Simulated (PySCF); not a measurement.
## C₅H₁₆OSi₂: a changed input and its effect

System: C₅H₁₆OSi₂, SMILES COC[SiH2][Si](C)(C)C.
Method of run 1: LC-wPBE/6-31+G* single-point energy, gas phase (PySCF 2.14.0).

The geometry comes from this level: GFN2-xTB. Text and figures count atoms from 1; the logs count them from 0 in places.

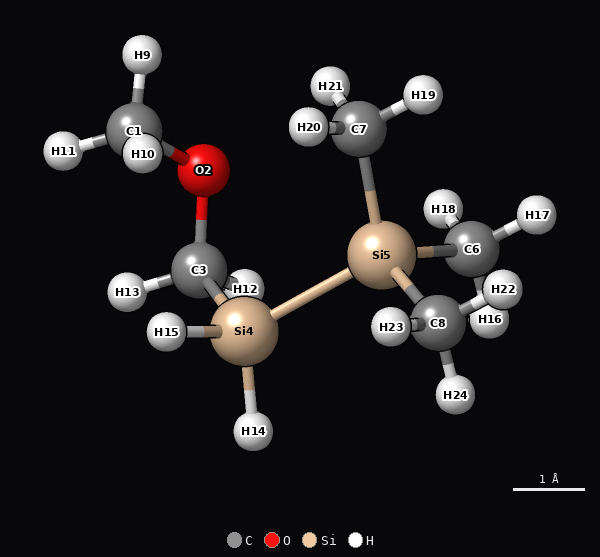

**Figure 1.** The input geometry (ball-and-stick view, seen at a tilt; atoms are numbered from 1 in the order of the input). Bond lengths as drawn: C–H 1.09 to 1.10 Å, C–O 1.40 to 1.42 Å, C–Si 1.91 to 1.92 Å, H–Si 1.47 to 1.48 Å and Si–Si 2.33 Å.

## The input, run 1
```
{"job": {"xc": "LC-wPBE", "basis": "6-31+G*", "kind": "sp"}, "charge": 0, "multiplicity": 1}
C      2.850158     0.114396     0.848191
O      2.014154    -1.004101     0.760183
C      1.820022    -1.458324    -0.574204
Si     0.656824    -0.315914    -1.590379
Si    -1.155464     0.264686    -0.242760
C     -1.994234    -1.295293     0.480182
C     -0.650153     1.383379     1.225127
C     -2.455812     1.214320    -1.275409
H      2.968659     0.334603     1.908179
H      2.419928     0.986570     0.341736
H      3.835315    -0.091678     0.409190
H      1.367487    -2.445894    -0.466171
H      2.795412    -1.602467    -1.057818
H      0.355750    -1.090872    -2.804742
H      1.458854     0.815799    -2.093713
H     -2.336149    -1.962769    -0.305986
H     -2.855993    -1.043663     1.092845
H     -1.300061    -1.850658     1.104102
H     -1.509716     1.669648     1.825898
H     -0.171142     2.297832     0.885537
H      0.048238     0.867111     1.876726
H     -3.319033     1.488885    -0.676109
H     -2.041494     2.128997    -1.688703
H     -2.813287     0.615170    -2.107302
```

The first line tells a small driver script what to run in PySCF; the rest is the geometry in Å.

Command:
```bash
OMP_NUM_THREADS=1 python <driver script> task.json out
```

Hardware: 1 CPU thread, shared host.

## Output (run 1)
```
coarse grid: 19688 points
cycle   1  E = -854.0221433920  dE =  6.564e-01  |g| = 5.986e-01  |ddm| = 4.291e+00
cycle   2  E = -854.0456624631  dE = -2.352e-02  |g| = 5.844e-01  |ddm| = 1.087e+00
cycle   3  E = -854.1078066578  dE = -6.214e-02  |g| = 6.803e-02  |ddm| = 5.313e-01
cycle   4  E = -854.1089559929  dE = -1.149e-03  |g| = 2.625e-02  |ddm| = 1.253e-01
cycle   5  E = -854.1091512776  dE = -1.953e-04  |g| = 4.130e-03  |ddm| = 4.986e-02
cycle   6  E = -854.1091581217  dE = -6.844e-06  |g| = 7.247e-04  |ddm| = 1.269e-02
final grid: 177056 points
cycle   7  E = -854.0013055674  dE = -5.401e-05  |g| = 6.541e-03  |ddm| = 4.642e-02
cycle   8  E = -854.0013112804  dE = -5.713e-06  |g| = 5.304e-03  |ddm| = 1.050e-02
cycle   9  E = -854.0013172337  dE = -5.953e-06  |g| = 7.117e-04  |ddm| = 4.122e-03
cycle  10  E = -854.0013173365  dE = -1.028e-07  |g| = 3.176e-04  |ddm| = 1.007e-03
cycle  11  E = -854.0013173656  dE = -2.916e-08  |g| = 3.362e-05  |ddm| = 7.200e-04
cycle  12  E = -854.0013173664  dE = -7.408e-10  |g| = 1.309e-05  |ddm| = 1.626e-04
converged SCF energy = -854.0013173664
```

The input of run 2 differs as follows (lines with − go, lines with + come):
```diff
-"xc": "LC-wPBE"
-"basis": "6-31+G*"
+"xc": "PBE0"
+"basis": "def2-SVP"
```

How does run 2 compare with run 1?

The total energies belong to different models, so their difference says nothing on which is more stable or more accurate. The HOMO goes from −9.55 to −6.81 eV. The LUMO goes from 1.35 to 0.56 eV. The dipole moment goes from 0.65 to 0.51 D. The functional changes from LC-wPBE to PBE0. The number of SCF iterations is the same. The basis functions go from 184 to 200.

## Output (run 2)
```
coarse grid: 19688 points
cycle   1  E = -853.2003757139  dE =  2.967e-01  |g| = 6.698e-01  |ddm| = 4.569e+00
cycle   2  E = -853.1273058065  dE =  7.307e-02  |g| = 8.936e-01  |ddm| = 1.670e+00
cycle   3  E = -853.3036172526  dE = -1.763e-01  |g| = 1.094e-01  |ddm| = 1.062e+00
cycle   4  E = -853.3057805609  dE = -2.163e-03  |g| = 3.636e-02  |ddm| = 1.227e-01
cycle   5  E = -853.3060812851  dE = -3.007e-04  |g| = 5.775e-03  |ddm| = 3.874e-02
cycle   6  E = -853.3060908567  dE = -9.572e-06  |g| = 1.314e-03  |ddm| = 9.960e-03
final grid: 177056 points
cycle   7  E = -853.4228284414  dE = -3.278e-05  |g| = 1.210e-02  |ddm| = 3.368e-02
cycle   8  E = -853.4228063447  dE =  2.210e-05  |g| = 1.608e-02  |ddm| = 2.296e-02
cycle   9  E = -853.4228613488  dE = -5.500e-05  |g| = 1.457e-03  |ddm| = 1.345e-02
cycle  10  E = -853.4228618137  dE = -4.649e-07  |g| = 1.330e-04  |ddm| = 1.665e-03
cycle  11  E = -853.4228618177  dE = -4.034e-09  |g| = 5.055e-05  |ddm| = 2.249e-04
cycle  12  E = -853.4228618184  dE = -7.406e-10  |g| = 1.575e-05  |ddm| = 7.121e-05
converged SCF energy = -853.4228618184
```

## The two runs side by side

```csv
quantity,run 1,run 2
outcome,converged,converged
total energy (hartree),−854.001317,−853.422862
HOMO (eV),−9.55,−6.81
LUMO (eV),1.35,0.56
dipole moment (D),0.65,0.51
SCF iterations,12,12
basis functions,184,200
wall time (shared host),61 s,29 s
```

Hardware for the timed runs behind this: one thread of Arm Neoverse N1. The machines were shared with other jobs.
